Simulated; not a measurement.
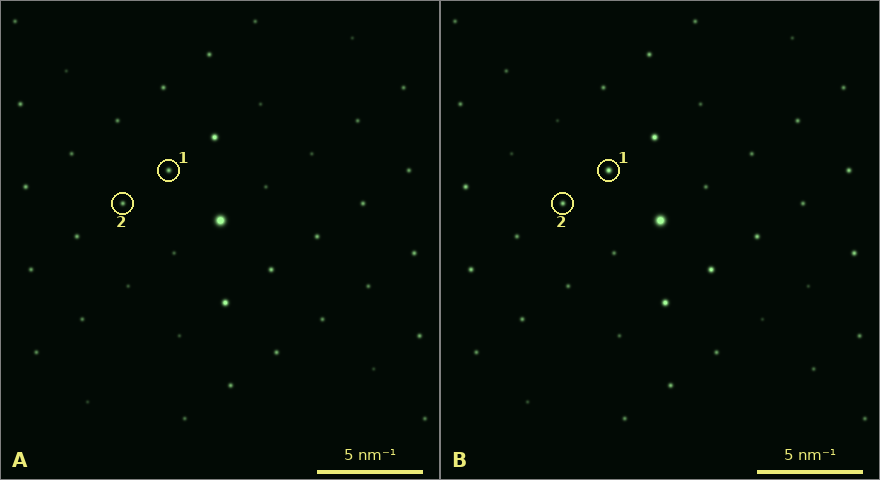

Kinematic electron diffraction patterns (120 kV, B = 0.5 Å², same scale) along [101] of the run's own cell, for the start and the end of one relaxation of HfAg2S2 with DFT, PAW plane waves, r2scan, spin-orbit. k mesh 5×5×5. The start is a generated model structure, and the relaxation ends in the nearest stationary point of its symmetry, not necessarily the ground state. Spot 1 is -1 0 1 and spot 2 is -1 -1 1 in both.

Start structure:

```
Hf Ag S
1.0
     0.00000    3.84549    0.00000
     3.84549    0.00000    0.00000
     1.92275    1.92275   -6.81068
Hf Ag S
1 2 2
Cartesian
  0.0000 0.0000 0.0000
  1.9227 3.8455 -3.4053
  3.8455 1.9227 -3.4053
  1.9227 1.9227 -1.9070
  3.8455 3.8455 -4.9037
```

Q: Which pattern belongs to the start structure, and which to the relaxed one?

A: B is the start: its cell gives d(1) = 2.934 Å, d(2) = 2.125 Å and an angle of 34.4°. The spot positions hardly differ, so the intensities decide: those computed from the start structure match B, and A is the relaxed structure.

Q: Name reflections whose intensity changes strongly on relaxation.

A: 1 0 -1 goes from 68 to 25 % of the strongest spot; 0 3 0 goes from 11 to 4.5 % of the strongest spot.

Q: What did the relaxation do to the structure and the energy?

A: The cell was held fixed; with the mean shift removed, the atoms moved by up to 0.54 Å relative to the cell; the space group stayed I4/mmm (No. 139); the free energy fell by 510 meV an atom.

Run time: the run behind this (5 atoms in its input) took 9.2 min of wall time on 2 threads of Arm Neoverse N1, with a peak memory of 1.3 GiB. The command was `dft run input.yaml --threads 2 --pin off --max-ram 2560MiB --backend cpu --events-out ev --progress --plain --runs-dir out`. The host was shared, so the time is rough. The program was a development build.
